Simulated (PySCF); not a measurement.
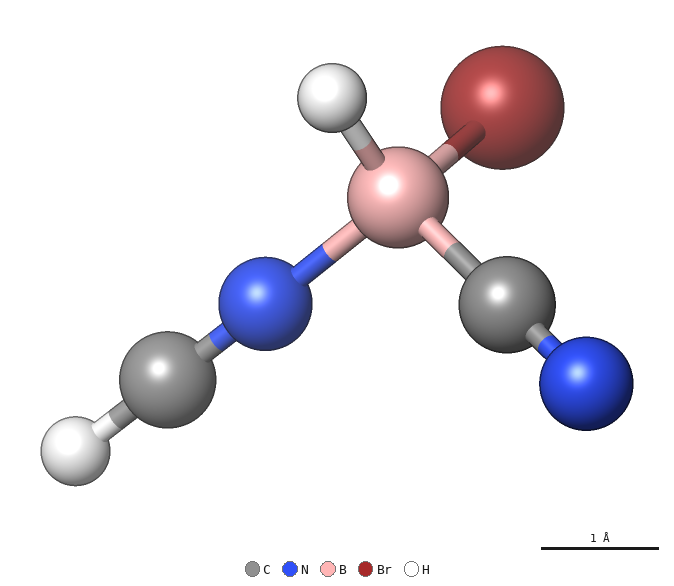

Rendered structure (ball-and-stick style).

Computed geometry: PBE0-D3(BJ)/def2-SVP optimisation. No frequency run is at hand to confirm it as a minimum.

Description:

The molecule is C2H2BBrN2. SMILES: `C#[N+][B@H-](Br)C#N`. It has no ring. Among its groups: nitrile, B–H bond. The point group is C1. Coordination: 2 C linear; 1 N linear; 1 B tetrahedral.

The parts below concern this one geometry. Atoms keep their numbers from picture to picture.

Polarisability

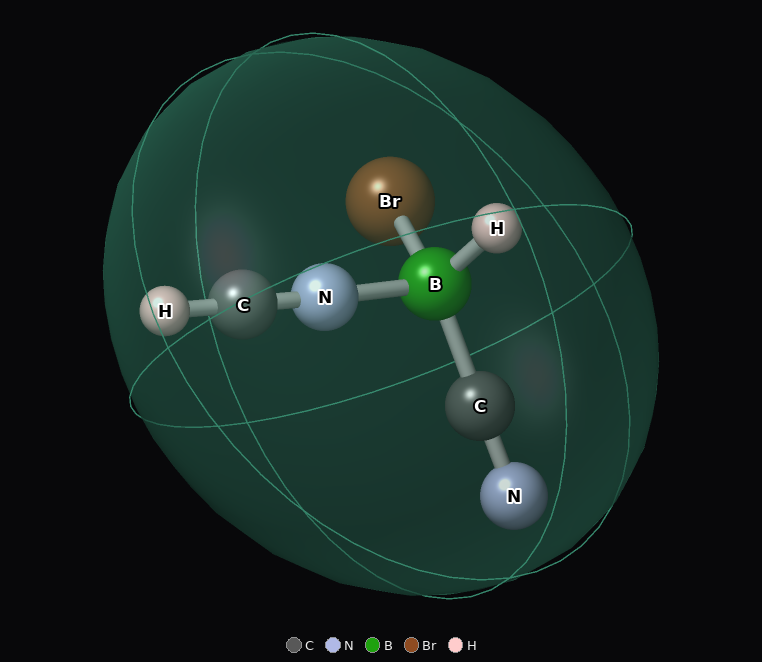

The ellipsoid shows the static dipole polarisability: its half-axes are proportional to the principal values. No frequency run is at hand to confirm it as a minimum. Computed with PBE0/def2-TZVPD (PySCF 2.14.0).

**How large and how anisotropic is the polarisability?**

Principal values 56.3, 78.5, 83.2 bohr³; mean 72.7 bohr³ (10.77 Å³); anisotropy 24.9 bohr³, so the longest axis is 1.48 times the shortest.

Excitation

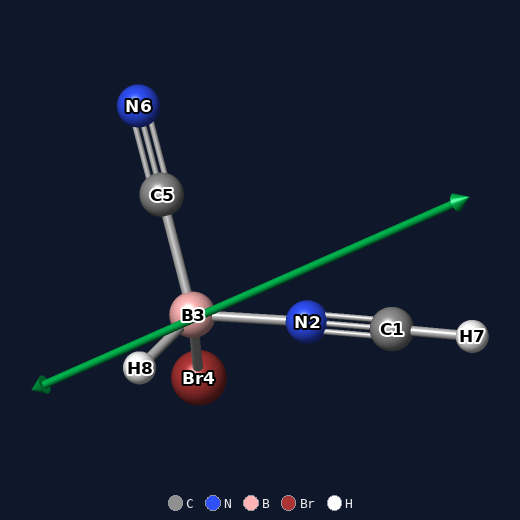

The double arrow shows the direction of the transition dipole to excited singlet state 6 (its length means nothing). No frequency run is at hand to confirm it as a minimum. Method: TDDFT PBE0/def2-TZVPD, vertical, gas phase, core orbitals frozen in the response (PySCF 2.14.0).

**Give its energy, strength and character.**

5.58 eV (222 nm), oscillator strength 0.031, mainly HOMO−2 → LUMO+1 (weight 0.79); transition dipole 1.21 D.

Core levels

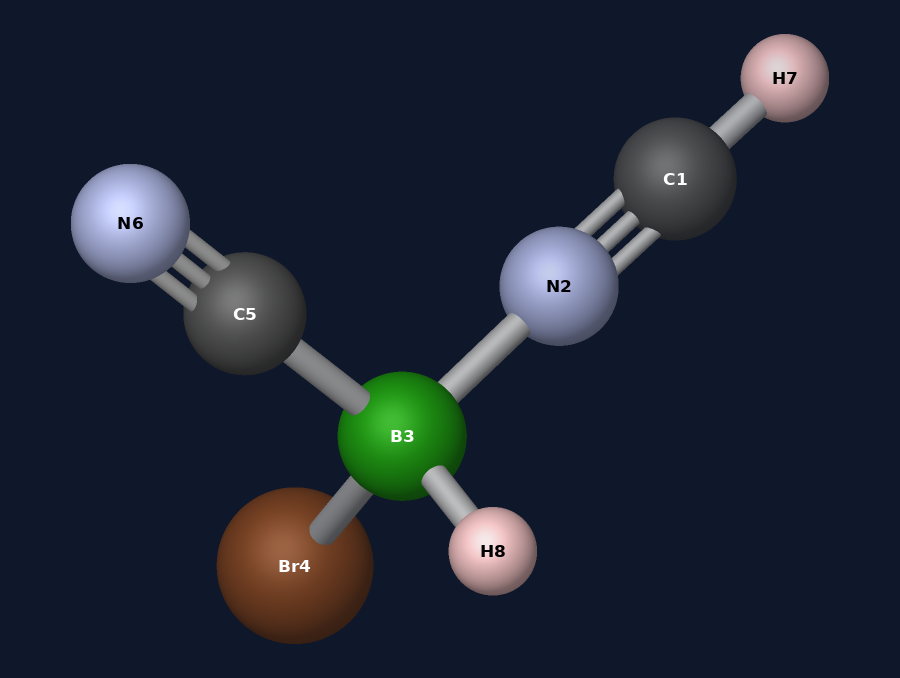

No frequency run is at hand to confirm it as a minimum. Method: delta-SCF UKS PBE, pcX-2 on the ionised atom, pcseg-1 elsewhere, spin-free X2C (PySCF 2.14.0).

Give the core-electron binding energies (to vacuum) of C1 1s, N2 1s, B3 1s, C5 1s, N6 1s.

| atom | level | binding energy (eV) |
| --- | --- | --- |
| C1 | 1s | 293.5 |
| N2 | 1s | 407.7 |
| B3 | 1s | 196.4 |
| C5 | 1s | 290.4 |
| N6 | 1s | 403.7 |

Cost: 3 timed runs behind this (inputs of 8 atoms) took 25 to 60 s of wall time each, on one thread of Arm Neoverse N1. For example: PBE0-D3(BJ)/def2-SVP geometry optimisation, 51 s; TDDFT PBE0/def2-TZVPD, 60 s. This isn't a like-for-like benchmark. The hosts were shared, so the times are rough.
